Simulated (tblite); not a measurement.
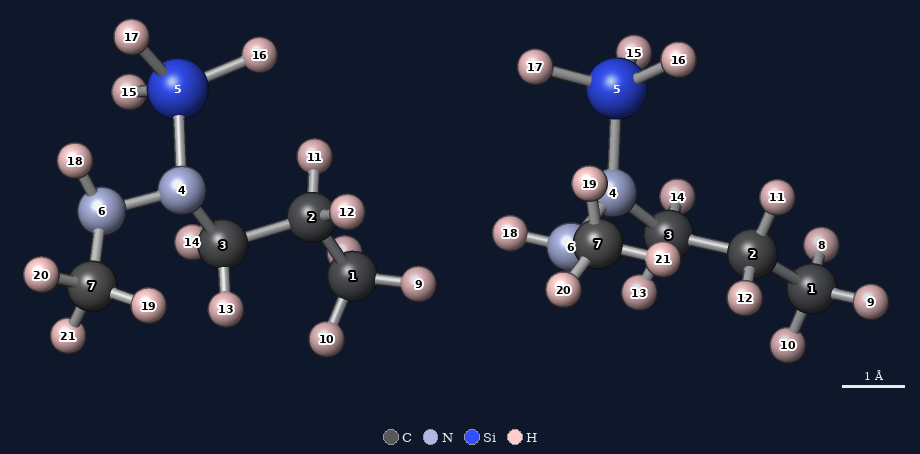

Two geometries of C₄H₁₄N₂Si, drawn at one scale. One is the start of a relaxation, the other its converged end. A ball-and-stick model, seen at a tilt.

The calculation used tblite 0.8.0, GFN2-xTB geometry optimisation, gas phase. 

Q: Which geometry has the lower energy?

A: The right one is the relaxed one. After 243 geometry steps the energy has fallen by 109.6 kJ/mol. The largest move after the best rigid fit is that of H21, 2.76 Å. By element the largest moves are H 2.76 Å, C 1.10 Å, N 0.94 Å, Si 0.36 Å. Some distances before and after: N4–Si5 1.783 → 1.723 Å, N6–H18 1.062 → 1.018 Å, N4–N6 1.381 → 1.416 Å, C7–H20 1.121 → 1.089 Å. Bond angles that change, for instance: Si5–N4–N6 105.8° → 122.8°, C3–N4–Si5 110.6° → 122.6°, N4–C3–H13 117.2° → 107.7°. Among other motions, groups turn about N6–C7 by about 45°, C1–C2 by about 35°.

Cost: the GFN2-xTB geometry optimisation behind this (21 atoms in its input) took 1.5 s of wall time on one thread of Intel Xeon 6975P-C, with a peak memory of 0.18 GiB. The host was shared, so the time is rough.
